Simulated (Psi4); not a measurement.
**BPH6 (SMILES [BH3-][PH3+]) at CAM-B3LYP/def2-SVPD**

Aim: the energy change on altering one bond length of BPH6 at CAM-B3LYP/def2-SVPD, from 2 runs. 

Program for the calculation: Psi4 1.11.

1 further run of the same task is left out (it didn't finish).

## (1) Starting point

The species is BPH6 (8 atoms), meant as a singlet with charge 0. As SMILES, `[BH3-][PH3+]`. Geometry: relaxed at PBE0-D4/def2-TZVP.

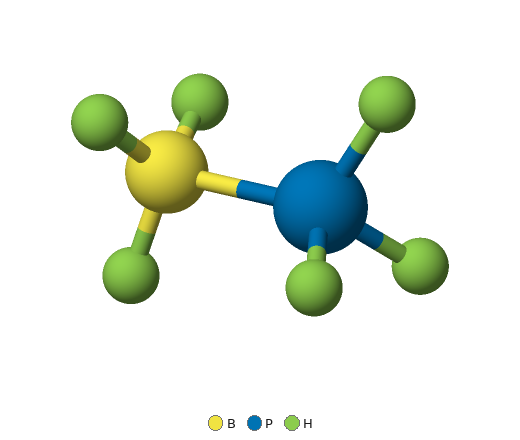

Viewed from a chosen angle; boron yellow, phosphorus blue, hydrogen green.

## (2) The energy at CAM-B3LYP/def2-SVPD

File bh6p.json:

```json
{
 "schema_name": "qcschema_input",
 "schema_version": 1,
 "molecule": {
  "schema_name": "qcschema_molecule",
  "schema_version": 2,
  "symbols": ["B", "P", "H", "H", "H", "H", "H", "H"],
  "geometry": [-1.0508767, 0.42934578, -1.72720968, 0.81995217, -0.34317426, 1.26177013, -3.20006222, 0.64836503, -0.98284656, -0.69504127, -1.37987802, -3.07647413, -0.1048798, 2.37009451, -2.47535225, 0.7914173, 1.42806603, 3.24806126, 3.4451597, -0.71866285, 1.03386916, 0.16856357, -2.54205958, 2.61273534],
  "molecular_charge": 0,
  "molecular_multiplicity": 1,
  "fix_symmetry": "c1",
  "fix_com": true,
  "fix_orientation": true
 },
 "driver": "energy",
 "model": {
  "method": "cam-b3lyp",
  "basis": "def2-SVPD"
 },
 "keywords": {
  "reference": "rks",
  "puream": true,
  "e_convergence": 1e-09,
  "d_convergence": 1e-08,
  "scf_type": "pk",
  "dft_radial_points": 99,
  "dft_spherical_points": 590,
  "scf_properties": ["MULLIKEN_CHARGES", "LOWDIN_CHARGES", "WIBERG_LOWDIN_INDICES"]
 }
}
```

Started as:

```bash
$ psi4 --qcschema bh6p.json -n 1 --memory 1600MB
```

stdout:

```text
[...]
  Running in c1 symmetry.
[...]
  Nuclear repulsion =   59.544517167020494
[...]
  Multiplicity = 1
[...]
  Nalpha       = 13
  Nbeta        = 13
[...]
    Number of basis functions: 92
[...]
   @RKS iter   1:  -369.50300092306213   -2.64575e-01   4.54992e-03 DIIS/ADIIS
[...]
   @RKS iter   9:  -369.63669325962098   -3.92220e-11   7.75263e-09 DIIS
[...]
    Orbital Energies [Eh]
    ---------------------
    Doubly Occupied:
       1A    -77.199144     2A     -6.767567     3A     -6.691964
       4A     -4.858924     5A     -4.858924     6A     -4.855116
       7A     -0.787823     8A     -0.578161     9A     -0.507069
      10A     -0.507048    11A     -0.381121    12A     -0.367411
      13A     -0.367402
[...]
  @RKS Final Energy:  -369.63669325962098
   => Energetics <=
    Nuclear Repulsion Energy =             59.5445171670204942
    One-Electron Energy =                -625.7779551368601005
    Two-Electron Energy =                 218.6089458154995953
    DFT Exchange-Correlation Energy =     -22.0122011052809547
    Empirical Dispersion Energy =           0.0000000000000000
    VV10 Nonlocal Energy =                  0.0000000000000000
    Total Energy =                       -369.6366932596209836
[...]
 Multipole Moments:
 ------------------------------------------------------------------------------------
     Multipole            Electronic (a.u.)      Nuclear  (a.u.)        Total (a.u.)
 ------------------------------------------------------------------------------------
 L = 1.  Multiply by 2.5417464519 to convert [e a0] to [Debye]
 Dipole X            :         -6.5981762            7.4500563            0.8518802
 Dipole Y            :          2.8431744           -3.1949599           -0.3517854
 Dipole Z            :         -9.2894583           10.6504964            1.3610381
 Magnitude           :                                                    1.6437389
[...]
  Mulliken Charges: (a.u.)
   Center  Symbol    Alpha    Beta     Spin     Total
       1     B     3.22849  3.22849  0.00000 -1.45698
       2     P     7.62207  7.62207  0.00000 -0.24415
       3     H     0.32161  0.32161  0.00000  0.35678
       4     H     0.32155  0.32155  0.00000  0.35690
       5     H     0.32161  0.32161  0.00000  0.35678
       6     H     0.39490  0.39490  0.00000  0.21019
       7     H     0.39488  0.39488  0.00000  0.21025
       8     H     0.39488  0.39488  0.00000  0.21023
   Total alpha = 13.00000, Total beta = 13.00000, Total charge = -0.00000
[...]
```

The result, in JSON:

```text
{
 "driver": "energy",
 "model": {
  "method": "cam-b3lyp",
  "basis": "def2-SVPD"
 },
 "success": true,
 "return_result": -369.636693259621,
 "properties": {
  "calcinfo_nbasis": 92,
  "calcinfo_nmo": 92,
  "calcinfo_nalpha": 13,
  "calcinfo_nbeta": 13,
  "calcinfo_natom": 8,
  "nuclear_repulsion_energy": 59.544517167020494,
  "return_energy": -369.636693259621,
  "scf_one_electron_energy": -625.7779551368601,
  "scf_two_electron_energy": 218.6089458154996,
  "scf_xc_energy": -22.012201105280955,
  "scf_dipole_moment": [0.8518801540040783, -0.35178543454968425, 1.3610380791944525],
  "scf_total_energy": -369.636693259621,
  "scf_iterations": 9
 }
}
```

Run time: 27 s. Hardware: 1 thread of Intel Xeon Platinum 8259CL at 2.50GHz (Skylake/Cascade Lake), shared host; peak memory 1 GiB.

## (3) The distorted shape: energy and forces at CAM-B3LYP/def2-SVPD

File bh6p.xyz:

```xyz
8
BH6P
B     -0.706277    -0.080894    -0.795232
P      0.283723    -0.489694     0.786468
H     -1.843577     0.035006    -0.401332
H     -0.517977    -1.038294    -1.509232
H     -0.055500     1.254200    -1.309900
H      0.268623     0.447606     1.837568
H      1.672923    -0.688394     0.665868
H     -0.060977    -1.653294     1.501368
```

File calc.py:

```python
import psi4

psi4.set_memory('1600 MB')
psi4.set_num_threads(1)
psi4.core.set_output_file('psi4.out', False)

with open('bh6p.xyz') as f:
    atoms = ''.join(f.readlines()[2:])
geom = psi4.geometry('0 1\n' + atoms + 'symmetry c1')

options = {'basis': 'def2-SVPD', 'reference': 'rks', 'puream': True, 'e_convergence': 1e-09, 'd_convergence': 1e-08, 'scf_type': 'pk', 'dft_radial_points': 99, 'dft_spherical_points': 590}
psi4.set_options(options)

result, w = psi4.gradient('cam-b3lyp', molecule=geom, return_wfn=True)
psi4.oeprop(w, 'LOWDIN_CHARGES', 'QUADRUPOLE', 'DIPOLE')
print('gradient / Eh bohr^-1')
print(result.np.round(6))
print(f'energy = {w.energy():.10f} Eh')
for k, v in sorted(psi4.core.scalar_variables().items()):
    print(f'{k:45s} {v:18.10f}')
```

Started as:

```bash
$ python calc.py
```

psi4.out:

```text
[...]
  Running in c1 symmetry.
[...]
  Nuclear repulsion =   58.646858938689455
[...]
  Multiplicity = 1
[...]
  Nalpha       = 13
  Nbeta        = 13
[...]
    Number of basis functions: 92
[...]
   @RKS iter   1:  -369.48908260610574   -3.37847e-01   4.21231e-03 ADIIS/DIIS
[...]
   @RKS iter  10:  -369.60694437472716   -5.34328e-12   4.40738e-09 DIIS
[...]
    Orbital Energies [Eh]
    ---------------------
    Doubly Occupied:
       1A    -77.204296     2A     -6.800337     3A     -6.696989
       4A     -4.863943     5A     -4.863916     6A     -4.860254
       7A     -0.791821     8A     -0.573967     9A     -0.510538
      10A     -0.509781    11A     -0.387002    12A     -0.376319
      13A     -0.333292
[...]
  @RKS Final Energy:  -369.60694437472716
   => Energetics <=
    Nuclear Repulsion Energy =             58.6468589386894550
    One-Electron Energy =                -623.8718548742120902
    Two-Electron Energy =                 217.5716406991177223
    DFT Exchange-Correlation Energy =     -21.9535891383222328
    Empirical Dispersion Energy =           0.0000000000000000
    VV10 Nonlocal Energy =                  0.0000000000000000
    Total Energy =                       -369.6069443747271634
[...]
  -Total Gradient:
     Atom            X                  Y                   Z
    ------   -----------------  -----------------  -----------------
       1       -0.021708806168    -0.048739151583     0.021206908009
       2       -0.006111198133    -0.004049644352    -0.003325561007
       3        0.001136313113    -0.003519014028     0.001715031702
       4       -0.001042516627    -0.001742553735     0.003532213212
       5        0.026591460695     0.056729926105    -0.023142316959
       6        0.000772551693    -0.001459355149    -0.000843562613
       7       -0.001439749093     0.000360607610     0.001047416459
       8        0.001802003904     0.002418957816    -0.000189840152
[...]
 Multipole Moments:
 ------------------------------------------------------------------------------------
     Multipole            Electronic (a.u.)      Nuclear  (a.u.)        Total (a.u.)
 ------------------------------------------------------------------------------------
 L = 1.  Multiply by 2.5417464519 to convert [e a0] to [Debye]
 Dipole X            :          0.8949391           -0.1272756            0.7676635
 Dipole Y            :         -0.9394102            0.3707420           -0.5686682
 Dipole Z            :          1.9807823           -0.5103969            1.4703854
 Magnitude           :                                                    1.7534891
 L = 2.  Multiply by 1.3450342976 to convert [e a0^2] to [Debye ang]
 Quadrupole XX       :        -54.9060218           36.5860485          -18.3199734
 Quadrupole XY       :          8.3582171           -8.0631219            0.2950952
[...]
```

On the terminal:

```text
gradient / Eh bohr^-1
[[-0.021709 -0.048739  0.021207]
 [-0.006111 -0.00405  -0.003326]
 [ 0.001136 -0.003519  0.001715]
 [-0.001043 -0.001743  0.003532]
 [ 0.026591  0.05673  -0.023142]
 [ 0.000773 -0.001459 -0.000844]
 [-0.00144   0.000361  0.001047]
 [ 0.001802  0.002419 -0.00019 ]]
energy = -369.6069443747 Eh
CURRENT ENERGY                                   -369.6069443747
CURRENT REFERENCE ENERGY                         -369.6069443747
DD SOLVATION ENERGY                                 0.0000000000
DFT FUNCTIONAL TOTAL ENERGY                      -369.6069443747
DFT TOTAL ENERGY                                 -369.6069443747
DFT VV10 ENERGY                                     0.0000000000
DFT XC ENERGY                                     -21.9535891383
GRID ELECTRONS ALPHA                               13.0000001854
GRID ELECTRONS BETA                                13.0000001854
GRID ELECTRONS TOTAL                               26.0000003709
NUCLEAR REPULSION ENERGY                           58.6468589387
ONE-ELECTRON ENERGY                              -623.8718548742
PCM POLARIZATION ENERGY                             0.0000000000
PE ENERGY                                           0.0000000000
SCF ITERATION ENERGY                             -369.6069443747
SCF ITERATIONS                                     10.0000000000
SCF TOTAL ENERGY                                 -369.6069443747
TWO-ELECTRON ENERGY                               217.5716406991
XC GRID RADIAL POINTS                              99.0000000000
XC GRID SPHERICAL POINTS                          590.0000000000
XC GRID TOTAL POINTS                           447683.0000000000
```

Wall time 40 s (1 thread of Intel Xeon Platinum 8259CL at 2.50GHz (Skylake/Cascade Lake), shared host); peak memory 0.99 GiB.

## (4) What came out

Level: CAM-B3LYP/def2-SVPD.

| quantity | value |
| --- | --- |
| first shape: total energy | -369.63669 Eh |
| first shape: dipole moment | 4.18 D |
| first shape: HOMO energy | -10.00 eV |
| first shape: LUMO energy | 0.78 eV |
| first shape: HOMO–LUMO gap | 10.78 eV |
| distorted shape: total energy | -369.60694 Eh |
| distorted shape: dipole moment | 4.46 D |
| distorted shape: HOMO energy | -9.07 eV |
| distorted shape: LUMO energy | 0.75 eV |
| distorted shape: HOMO–LUMO gap | 9.82 eV |
| distorted shape: largest force on an atom | 3.435 eV/Å |
| energy change with the B1–H5 bond stretched from 1.209 to 1.572 Å | 0.810 eV |

**Reading.** With the B1–H5 bond stretched from 1.209 to 1.572 Å the energy rises by 0.81 eV (18.7 kcal/mol). The first shape isn't relaxed at this level, so the change isn't measured from a minimum.
